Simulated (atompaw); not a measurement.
# A PAW (atompaw) potential for Lu, from input to tests

Aim: build the potential from the settings below, then test how well it stands in for the atom: scattering, ghost states and the plane-wave cutoff that it needs.

Program: atompaw 4.2.0.5. Reference atom: PBE, scalar-relativistic, spherical and spin-unpolarised. All values are calculated.

## Step 1: The atom and the settings

Typed settings, in words:

| Property | Result |
| --- | --- |
| element | lutetium (Lu, Z = 71) |
| type | PAW |
| frozen core | [Kr] |
| valence charge | 35 |
| reference configuration | 4d10 4f14 5s2 5p6 5d1.5 6s1.5 6p0 |
| partial waves | 5s (bound): rc 1.45 bohr; 6s (bound): rc 1.90 bohr; 5p (bound): rc 2.00 bohr; 6p (bound, empty): rc 2.00 bohr; 4d (bound): rc 0.80 bohr; 5d (bound): rc 1.00 bohr; 4f (bound): rc 0.85 bohr; 4f channel at -0.05 Ry: rc 0.85 bohr |
| local potential | ultrasoft scheme with l = 4 at 1 Ry, radius 1.85 bohr |
| core correction | smooth core density matched at 1.85 bohr |
| augmentation charge | sinc compensation charge, radius 1.70 bohr; PAW radius 2.00 bohr; waves and projectors: custom polynom vanderbiltortho |

The nodes and maxima of the atom's own shells, from an earlier all-electron run, set the scale for the radii.

All-electron outer shells of the reference configuration (PBE, scalar-relativistic, ld1.x):

```
shell  level (eV)  outermost node (bohr)  outermost maximum (bohr)
   4s     -485.19                   0.25                      0.44
   4p     -357.66                   0.25                      0.47
   4d     -191.39                   0.23                      0.48
   5s      -60.50                   0.57                      1.04
   5p      -31.15                   0.61                      1.19
   4f       -9.09                      –                      0.47
   6s       -4.52                   1.42                      3.08
   5d       -1.51                   0.68                      1.87
   6p       -1.31                   1.74                      4.37
```

## Step 2: Generating the potential

The input, Lu.input:

```
Lu 71
GGA-PBE scalarrelativistic loggrid 2001 logderivrange -16 5 526
6 6 5 4 0 0
6 0 1.5
6 1 0
5 2 1.5
0 0 0
c
c
c
c
v
v
c
c
c
v
v
c
v
v
v
3
2.00 1.70 1.85 1.85
n
n
n
y
-0.05
n
custom polynom vanderbiltortho sinc
4 1 ultrasoft
1.45
1.90
2.00
2.00
0.80
1.00
0.85
0.85
PWSCFOUT
UPFDX 0.0125d0 UPFXMIN -7.d0 UPFZMESH 71.d0
END
```

Launch:

```sh
$ atompaw < Lu.input > Lu.log
```

Output in the file Lu (summary file):

```text
 Completed calculations for Lu (AE)

 Exchange-correlation type: GGA, Perdew-Burke-Ernzerhof

 Radial integration grid is logarithmic 
 r0 =   9.6007809E-05 h =   6.8165544E-03   n =      2001 rmax =   8.0000000E+01

 Scalar relativistic calculation

 AEatom converged in  75 iterations
   nz     =  71.00
   delta  =       2.391650634410E-14

 All Electron Orbital energies:         
  n  l      occupancy      energy
  1  0      2.0000000E+00 -4.6485005E+03
  2  0      2.0000000E+00 -7.9124595E+02
  3  0      2.0000000E+00 -1.7928588E+02
  4  0      2.0000000E+00 -3.5660681E+01
  5  0      2.0000000E+00 -4.4465728E+00
  6  0      1.5000000E+00 -3.3228769E-01
  2  1      6.0000000E+00 -6.9601625E+02
  3  1      6.0000000E+00 -1.5071383E+02
  4  1      6.0000000E+00 -2.6287252E+01
  5  1      6.0000000E+00 -2.2893924E+00
  6  1      0.0000000E+00 -9.6507542E-02
  3  2      1.0000000E+01 -1.1643762E+02
  4  2      1.0000000E+01 -1.4066664E+01
  5  2      1.5000000E+00 -1.1074586E-01
  4  3      1.4000000E+01 -6.6806208E-01

 Total energy
   Total                    :   -29126.58010032843958

 ---
 Completed calculations for Lu (SC)

 Exchange-correlation type: GGA, Perdew-Burke-Ernzerhof

 Radial integration grid is logarithmic 
 r0 =   9.6007809E-05 h =   6.8165544E-03   n =      2001 rmax =   8.0000000E+01

 Scalar relativistic calculation

 SCatom converged in   7 iterations
   nz     =  71.00
   delta  =       1.592296308711E-16

 Valence Electron Orbital energies:         
  n  l      occupancy      energy
   5  0      2.0000000E+00 -4.4465728E+00
   6  0      1.5000000E+00 -3.3228769E-01
   5  1      6.0000000E+00 -2.2893923E+00
   6  1      0.0000000E+00 -9.6507540E-02
   4  2      1.0000000E+01 -1.4066664E+01
   5  2      1.5000000E+00 -1.1074586E-01
   4  3      1.4000000E+01 -6.6806208E-01

 Total energy
   Total                    :   -29126.58010027019554
   Valence                  :    -1889.02025463175414

 PAW parameters: 
       lmax =            3
         rc =    2.0021546717115468     
        irc =         1460
   rc_shape =    1.6999827553452056     
    rc_vloc =    1.8575122713424088     
    rc_core =    1.8575122713424088     
   Vloc: Non norm-conserving form with l= 4;e=   1.0000E+00
   Projector type: polynomial pseudization + Vanderbilt ortho.
   Sinc^2 compensation charge shape zeroed at   1.7000E+00

 Number of basis functions     8
 No.   n  nodes  l      Energy         Cp coeff         Occ
  1    5    4    0   -0.4446573E+01  0.1100036E+02  0.2000000E+01
  2    6    5    0   -0.3322877E+00  0.7474312E+02  0.1500000E+01
  3    5    3    1   -0.2289392E+01  0.1514761E+02  0.6000000E+01
  4    6    4    1   -0.9650754E-01  0.3115132E+03  0.0000000E+00
  5    4    1    2   -0.1406666E+02 -0.5699235E-01  0.1000000E+02
  6    5    2    2   -0.1107459E+00 -0.2247898E+02  0.1500000E+01
  7    4    0    3   -0.6680621E+00 -0.1102855E+03  0.1400000E+02
  8  999    1    3   -0.5000000E-01 -0.8155661E+02  0.0000000E+00

 Eigenvalues of overlap operator (in the basis of projectors):
    1        5.72845129E-01
    2        9.80509291E-01
    3        1.02719423E+00
    4        1.38155471E+00
    5        5.17576667E+01
    6        9.41423906E+02
    7        1.09673150E+03
    8        2.12926410E+04

 Orbital leakage outside PAW augmentation regions
   orb  is_core?  %out_of_sphere
   1 0    T           0.00
   2 0    T           0.00
   3 0    T          -0.00
   4 0    T           0.00
   5 0    F           3.43
   6 0    F          93.48
   2 1    T           0.00
   3 1    T          -0.00
   4 1    T           0.00
   5 1    F          11.65
   6 1    F          97.87
   3 2    T           0.00
   4 2    F           0.00
   5 2    F          70.22
   4 3    F           1.64

 Summary of PAW energies
   Total valence energy     :  -1889.02026250608878
   Smooth energy            :    437.65779565467761
   One center               :  -2326.67805816076634
   Smooth kinetic           :    498.86653126251520
   Vloc energy              :    -20.31246823836462
   Smooth exch-corr         :    -55.95293691735800
   One-center xc            :   -544.37061637141312
```

Wall time 57 s (1 thread, shared host).

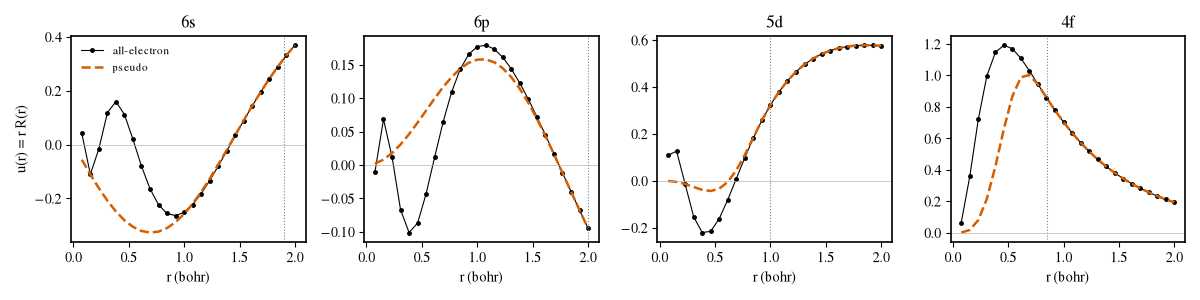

All-electron and pseudo partial waves (6s, 6p, 5d, 4f), with the matching radii dotted. The curves join 26 sampled radii, too few to resolve the innermost nodes.

## Step 3: Scattering by logarithmic derivatives

Taken from the files of the generation run. The phase is arctan(r·u′/u) with u = r·R, unwrapped, with energies in Ry. A pole is an energy at which the radial function vanishes at the test radius. The pseudo phase is shifted by a multiple of π to meet the all-electron one at the reference energy. Levels narrower than the energy grid can be missing from the poles. The last column is the largest difference on the grid between −1 and +1 Ry.

```tsv
channel	radius (bohr)	reference (Ry)	poles AE	poles PS	window around the reference with phases within 0.05 rad (Ry)	largest difference near zero (rad)
s	2.00	-0.33	-3.97	-3.97	below 1.9	0.003
p	2.00	-0.10	-1.28	-1.28	below 4.4	0.000
d	2.00	-0.11	-14.06, 2.61	-14.06, 2.58	the whole range	0.001
f	2.00	-0.67	-0.56	-0.56	the whole range	0.000
```

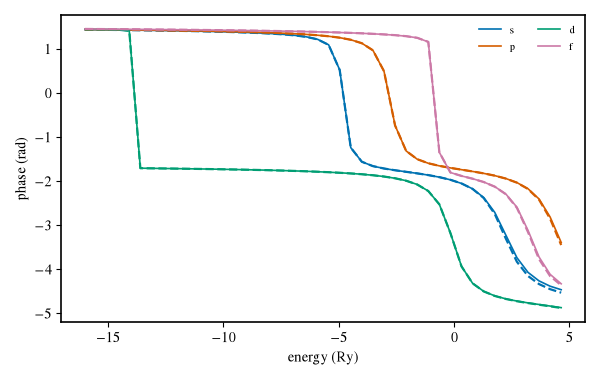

All-electron (solid) and pseudo (dashed) phases against energy.

## Step 4: Cutoff and ghost test in a Bessel basis

A separate test, outside the generator: the pseudo-atom's Hamiltonian at the reference potential is diagonalised in spherical Bessel functions j_l(qr) that vanish at 20 bohr, with q² up to the cutoff.

All-electron valence levels (Ry): 5s -4.4466, 6s -0.3323, 5p -2.2894, 6p -0.0965, 4d -14.0667, 5d -0.1107, 4f -0.6681. The lowest levels of each channel (Ry) by cutoff; the last column sums, over occupied levels, occupation times the distance from the level at 400 Ry. A positive value at high cutoff is not a bound level.

```csv
cutoff (Ry),s #1,s #2,p #1,p #2,d #1,d #2,f #1,Σ f·Δε (mRy)
8,-4.3856,-0.3213,-2.0104,-0.0807,-0.0759,0.0510,0.0921,152405.1
25,-4.4439,-0.3322,-2.2886,-0.0964,-0.4710,0.0355,0.0921,146819.2
50,-4.4464,-0.3323,-2.2894,-0.0965,-8.1345,-0.0628,0.0921,70026.6
100,-4.4466,-0.3323,-2.2894,-0.0965,-13.5799,-0.1102,-0.0488,13528.2
180,-4.4466,-0.3323,-2.2894,-0.0965,-14.0499,-0.1107,-0.6538,358.2
400,-4.4466,-0.3323,-2.2894,-0.0965,-14.0664,-0.1107,-0.6676,0.0
```

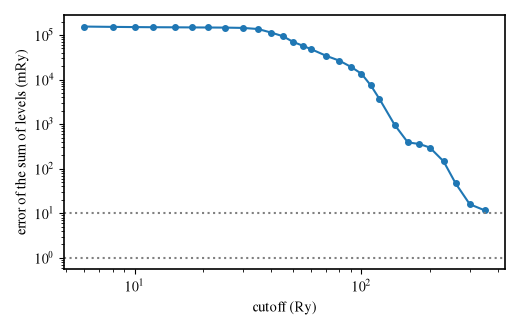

Occupation-weighted error of the valence levels against the cutoff; the dotted lines mark 10 and 1 mRy.

The sum stays within 10 mRy only somewhere over 300 Ry and within 1 mRy only somewhere over 300 Ry. The sum leaves out empty levels, which can need more. Ghost test: no level below the all-electron spectrum of its channel (s, p, d, f tested).

## Step 5: Results

| quantity | value |
| --- | --- |
| cutoffs for 10 and 1 mRy, occupied levels | over 300 Ry and over 300 Ry |
| bound ghosts | none found |
| largest phase difference near zero energy, channels read | 0.003 rad |
| lowest eigenvalue of the overlap (Bessel basis) | 0.442 (s) |
| share of valence orbitals outside the PAW sphere | 5s 3 %, 6s 93 %, 5p 12 %, 6p 98 %, 4d 0 %, 5d 70 %, 4f 2 % |
| UPF file | written |

**Reading.** It counts as very hard, with over 300 Ry needed at the looser tolerance. No bound ghost shows below the valence levels. Near zero energy the phases of the channels with partial waves agree within 0.003 rad. All of this concerns the isolated atom, not yet a solid.
